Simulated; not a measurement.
# States layer by layer in CO/Ag(100)

The density of states of CO/Ag(100), projected onto the atoms of each layer (PBEsol, 5 × 5 k-points in the plane). Symbols along the top name the layers, the dashed line is the Fermi level. The brightest or darkest 1 % of values share one colour.

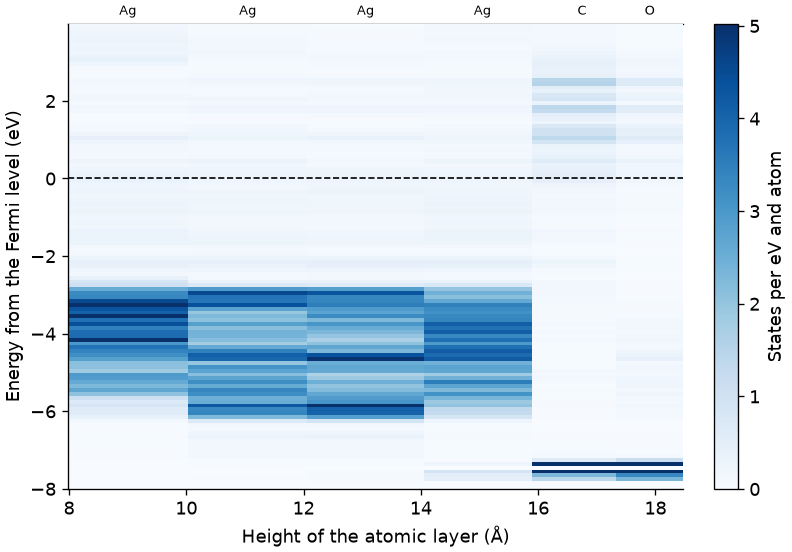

Within 1 eV of the Fermi level the C layer at 16.7 Å (one atom a cell, where full layers have four) has the most states, 0.33 per eV and atom, and the O layer at 17.9 Å (one atom a cell, where full layers have four) the fewest, 0.16. There is one CO to 33.5 Å² of surface. CO sits on the upper face alone, at bridge sites; whether it would rather sit elsewhere isn't told here. The lower face is bare.

Values given without a source come from calculations.

Run time: 4.4 min on 4 threads of Arm Neoverse V1, shared host (relaxation of atoms and DOS, PBEsol, Ag16CO, 18 atoms, k-mesh 5×5×1, cutoff 420 eV).
